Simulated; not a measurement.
# Band gap of SnI2 (1T monolayer) from density functionals to GW, part 2 of 2

Aim: the gap of SnI2 (1T monolayer) at several levels of theory on one structure, with the time that each takes.

Density functionals, hybrids and G0W0, plane waves, PAW. Known limits of the many-body steps: not at the basis limit; coarse mesh for a sheet; no spin-orbit coupling.

So far. Step 5 (HSE06 on the 6×6×1 mesh): The gap stands +0.66 eV against PBE. Step 6 (PBE0 on the 6×6×1 mesh): The gap stands +1.31 eV against PBE.

In doubt: masses and optical values from hybrid runs of this build are listed as unsure (step 8), which bears on the screening that GW takes from such a start.

## Step 7: G0W0@PBE, 6×6×1 mesh, 1453 empty bands, screening to 110 eV

G0W0 replaces the xc potential by the self-energy, built once from these orbitals. Only a window of levels is corrected, while the sums run over the empty bands that the input names.

This step: G0W0 on PBE, plane waves, PAW.

Contents of input.yaml:

```yaml
crystal:
  lattice:
    - [4.575192308, 0.0, 0.0]
    - [-2.287596154, 3.962232766, 0.0]
    - [0.0, 0.0, 30.6]
  atoms:
    - { symbol: Sn, position: [0.0, 0.0, 0.5] }
    - { symbol: I, position: [0.3333333333, 0.6666666667, 0.5603230293] }
    - { symbol: I, position: [0.6666666667, 0.3333333333, 0.4396769707] }
  periodic: [true, true, false]
kpoints:
  mp_grid: { grid: [6, 6, 1] }
hamiltonian:
  xc: pbe
scf:
  occupations: { method: fixed }
  convergence: { dr2_threshold: 1.0e-10 }
gw:
  n_empty_bands: 1453
  ecut_chi: 110.0
  qp_bands: [v2, c2]
  qp_kpoints: band_edges
  screening: { model: contour_deformation }
```

Started as:

```
dft run input.yaml --threads 3 --pin off --max-ram 92160MiB --backend cuda --events-out ev --progress --plain --runs-dir out --devices 1 --max-vram 13GiB
```

Numbers of over 12 decimals in the logs are rounded to 6 here.

Output:

```text
GPUs: using 1 of 1 available (devices: 1).
[...]
GPU FFT provider: cuFFT
GPU libraries: cuBLAS 13.8.2, cuFFT 12.4.0, cuSOLVER 12.3.4
Crystal: 3 atoms, lattice volume = 554.716 Å³
Basis set: ecut = 420 eV, 10873 PW (Γ)
Bands: 29, of which v1, the nominal top of the filled ones, is band 24 counted from 1 (23 counted from 0)
Symmetry: 12 space group operations
[...]
k-points: 7 of 36
[...]
1    26     -2.9083    -8.2472    -3.3356   -12.0600  0.7619    -2.4256    -2.4311  root
[...]
6    23     -7.2834   -16.7293     1.9050   -13.7692  0.7189    -8.3826    -8.3385  root
     6    24     -6.1169   -16.4595     0.9644   -14.5252  0.7453    -7.1135    -7.0868  root
     6    25     -2.4819    -8.3505    -3.4099   -12.2721  0.7575    -1.9635    -1.9703  root
     6    26     -2.4819    -8.3505    -3.4099   -12.2721  0.7575    -1.9635    -1.9703  root
[key lines of the parts left out:]
SCF converged after 9 iterations
Free energy (F): -21051.620100 eV
Fermi energy:    -6.032538 eV
```

Wall time 2 min (1 × NVIDIA H100 80GB HBM3 (shared by 6 runs) with 3 threads of AMD EPYC 7R13 (Zen 3), shared host); peak memory 5.6 GiB; 3.1 min of CPU time.

This step gave:

| Item | Value |
| --- | --- |
| bands summed | 1477 |
| plane waves in the screening matrix | 1433 |
| G0W0 gap on the mesh | 3.444 eV |
| k of the valence top | 0, 0.1667, 0 |
| k of the conduction bottom | 0, 0, 0 |
| starting gap on the mesh | 2.075 eV |
| least direct G0W0 gap on the computed points | 3.826 eV |

The gap on the mesh goes from 2.07 eV to 3.44 eV, a correction of +1.37 eV. Between the two edge states, bare exchange in place of the xc potential would open the gap by 5.42 eV, and correlation takes back 4.06 eV. The start differs from the 2.05 eV found before because this mesh misses an edge.

## Step 8: G0W0@HSE06, 6×6×1 mesh, 675 empty bands, screening to 66 eV

The same correction from a different start measures what one shot leaves open. Bands and cutoff are not those of the step before, so part of the change comes from them.

This step: G0W0 on HSE06, plane waves, PAW.

Changes to input.yaml since step 7:

```diff
@@ -13,9 +13,8 @@
 hamiltonian:
-  xc: pbe
+  xc: hse06
 scf:
   occupations: { method: fixed }
-  convergence: { dr2_threshold: 1.0e-10 }
 gw:
-  n_empty_bands: 1453
-  ecut_chi: 110.0
+  n_empty_bands: 675
+  ecut_chi: 66.0
   qp_bands: [v2, c2]
```

Output:

```text
GPUs: using 1 of 1 available (devices: 1).
[...]
GPU FFT provider: cuFFT
GPU libraries: cuBLAS 13.8.2, cuFFT 12.4.0, cuSOLVER 12.3.4
Crystal: 3 atoms, lattice volume = 554.716 Å³
Basis set: ecut = 420 eV, 10873 PW (Γ)
Bands: 29, of which v1, the nominal top of the filled ones, is band 24 counted from 1 (23 counted from 0)
Symmetry: 12 space group operations
[...]
k-points: 7 of 36
[...]
1    25     -3.3057    -7.2800    -2.9567   -10.7682  0.8030    -2.7697    -2.7743  root
     1    26     -2.7188    -7.9331    -3.0104   -11.5236  0.7951    -2.1328    -2.1387  root
[...]
6    23     -8.0128   -16.7722     1.7963   -14.4784  0.7576    -8.5165    -8.5103  root
     6    24     -6.6276   -16.4658     0.9776   -14.9847  0.7823    -7.1355    -7.1310  root
     6    25     -2.2605    -8.0508    -3.0499   -11.7120  0.7918    -1.6422    -1.6492  root
     6    26     -2.2605    -8.0508    -3.0499   -11.7120  0.7918    -1.6422    -1.6492  root
[key lines of the parts left out:]
Free energy (F): -21064.994081 eV
Fermi energy:    -6.534668 eV
```

Run time: 2.6 min. Hardware: 1 × NVIDIA H100 80GB HBM3 (shared by 6 runs) with 3 threads; peak memory 3.4 GiB.

Numbers from this step:

```
bands summed                                 : 699
plane waves in the screening matrix          : 611
G0W0 gap on the mesh                         : 3.716 eV
k of the valence top                         : 0, 0.1667, 0
k of the conduction bottom                   : 0, 0, 0
starting gap on the mesh                     : 2.734 eV
least direct G0W0 gap on the computed points : 4.117 eV
```

Against the run with 6×6×1 mesh, 1453 empty bands, screening to 110 eV on PBE, the gap moves by +0.27 eV, while the start moved by +0.66 eV.

## Step 9: Gap and cost by level

Times are wall times on 1 × NVIDIA H100 80GB HBM3 (shared by 6 runs) with 3 threads of AMD EPYC 7R13 (Zen 3), shared host, good to a factor of about two. G0W0 rows are gaps on the mesh, lowered by the amount that the mesh misses the start's edges, a rough step that assumes the same correction there, and left as they are where G0W0 moved an edge. Each GW time includes its own self-consistent start, and the row with a band path holds that path's cost.

```
     level   mesh  empty bands, cutoff  gap (eV)  least direct gap (eV)     time
       PBE  6×6×1                    -      2.05                   2.43    7.3 s
   PBE+SOC  6×6×1                    -      1.89                   2.20     12 s
    r2SCAN  6×6×1                    -      2.36                   2.73     14 s
     HSE06  6×6×1                    -      2.70                   3.09     37 s
      PBE0  6×6×1                    -      3.35                   3.74     33 s
  G0W0@PBE  6×6×1         1453, 110 eV      3.42                      -    2 min
G0W0@HSE06  6×6×1           675, 66 eV      3.68                      -  2.6 min
```

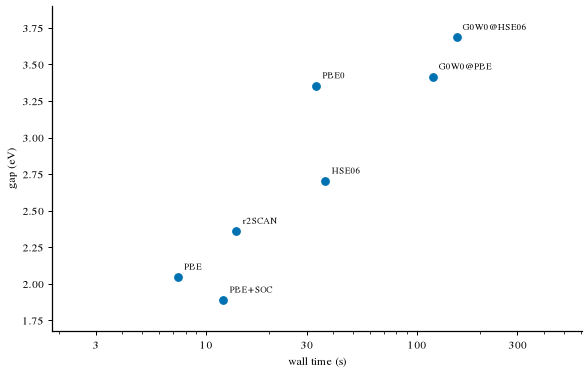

Gap against wall time for each level.

## Step 10: Summary of results

```
PBE              : 2.05 eV
PBE+SOC          : 1.89 eV
r2SCAN           : 2.36 eV
HSE06            : 2.70 eV
PBE0             : 3.35 eV
G0W0@PBE         : 3.42 eV (1477 bands)
G0W0@HSE06       : 3.68 eV (699 bands)
how G0W0 is read : gap on the mesh, lowered by the amount that the mesh misses the start's edges, a rough step that assumes the same correction there
known limits     : not at the basis limit; coarse mesh for a sheet; no spin-orbit coupling
```

What this shows: The lowest rung within 0.25 eV of G0W0@PBE is PBE0 (3.35 eV), though that yardstick moves with the start of G0W0. Of the functionals, PBE0 lies nearest G0W0@PBE (−0.06 eV), at 0.28 times its time. The G0W0 values span 0.27 eV over their starting points, which themselves span 0.66 eV; the highest and lowest are at different counts of bands, so the spread is not like for like. PBE0 lies 0.65 eV above HSE06, from the long-range exchange that HSE06 screens away. Spin-orbit coupling changes the PBE gap by −0.16 eV; only rows marked SOC hold it. The G0W0 rows differ in bands and cutoff, so their differences hold a basis part of either sign. Bands and cutoff are finite, so the gap is not at the basis limit. The miss can reach some tenths of an eV and take either sign; the mesh is an error of its own. The mesh in the plane is coarse for a sheet; gap and any exciton binding can still move on denser ones.

[Paths, hosts, dates, memory and timing lines, banners, echoed tables and standing remarks are left out of the program output.]

[Logs are printed without paths, hosts, clocks, repeated set-up lines and the standing remarks that a program may print on its own settings, such as how far it seeks lower states.]

[Runs of the session that timed out or met a known fault of the program may be left out.]

[Cells called generated may have been cut or substituted from an entry of the Crystallography Open Database or the Materials Project.]

[Hosts, paths, dates, database ids (printed as entryN), source tags and the programs' standing remarks are cut or masked in the printed files.]
